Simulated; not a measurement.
# H_i in C: formation energy and charge states

An H interstitial, placed behind a C atom, on its antibonding side (H_i) in C (Fd3̄m), in a supercell of 128 atoms. The energies are PBEsol results of an electronic-structure code. Formation energies are given with chemical potentials of the pure elements. The solid line is the lowest formation energy, dotted lines continue each charge state, and the slope is the charge.

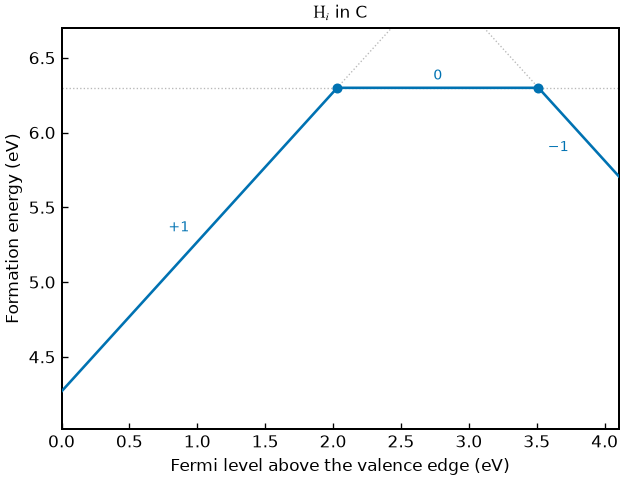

As the Fermi level rises through the gap, the lowest state goes +1 → 0 → −1. The transition levels are ε(+1/0) = 2.03 eV and ε(0/−1) = 3.51 eV above the valence edge.

```
charge state  formation energy at the valence edge (eV)  at the conduction edge (eV)
          +1                                       4.27                         8.37
           0                                       6.30                         6.30
          −1                                       9.81                         5.71
```

Charge states from +1 to −1 were run. Only this site was run; in some charge states another one may be lower. Charged states carry corrections for the periodic images and the potential's zero, of up to 0.41 eV. The gap of 4.11 eV is that of PBEsol, which is as a rule too small; with a hybrid functional levels can move by an eV or more too. H is taken from the pure element. If one of its compounds is more stable under these conditions, the defect costs more, by the same amount in every charge state.

Unless a measurement is named, the values are calculated.

Wall times in the study that this comes from, which may hold more runs than are used here, all on 4 threads of Arm Neoverse V1, shared host:

| run | level | formula | atoms | charge | k-mesh | cutoff | runs | wall time |
| --- | --- | --- | --- | --- | --- | --- | --- | --- |
| SCF | PBEsol | C | 2 | 0 | 13×13×13 | 420 eV | 1 | 1.4 s |
| SCF | PBEsol | C | 128 | 0 | 1×1×1 | 420 eV | 1 | 8 s |
| relaxation of atoms | PBEsol | HC128 | 129 | -1 | 1×1×1 | 420 eV | 1 | 2.6 min |
| relaxation of atoms | PBEsol, spin-polarised | HC128 | 129 | 0 | 1×1×1 | 420 eV | 1 | 3.2 min |
| relaxation of atoms | PBEsol | HC128 | 129 | +1 | 1×1×1 | 420 eV | 1 | 3.2 min |
| relaxation of atoms and bands | PBEsol | C | 2 | 0 | 4×4×4 | 420 eV | 1 | 0.71 s |
| SCF, from a saved state | PBEsol | HC128 | 129 | -1 | 2×2×2 | 420 eV | 1 | 2.4 min |
| SCF, from a saved state | PBEsol, spin-polarised | HC128 | 129 | 0 | 2×2×2 | 420 eV | 2 | 4.3 min each |
| SCF and fields at the nuclei, from a saved state | PBEsol, spin-polarised | HC128 | 129 | 0 | 2×2×2 | 420 eV | 1 | 4.3 min |
| SCF, from a saved state | PBEsol | HC128 | 129 | +1 | 2×2×2 | 420 eV | 1 | 2.4 min |
| SCF and bands | PBEsol | C | 2 | 0 | 8×8×8 | 420 eV | 1 | 0.69 s |
| place-levels (post-processing) | PBEsol | HC128 | 129 | 0 | – | – | 1 | 0.59 s |

Each time is that of one step. Some steps read the files of earlier runs, which need not all be listed here.
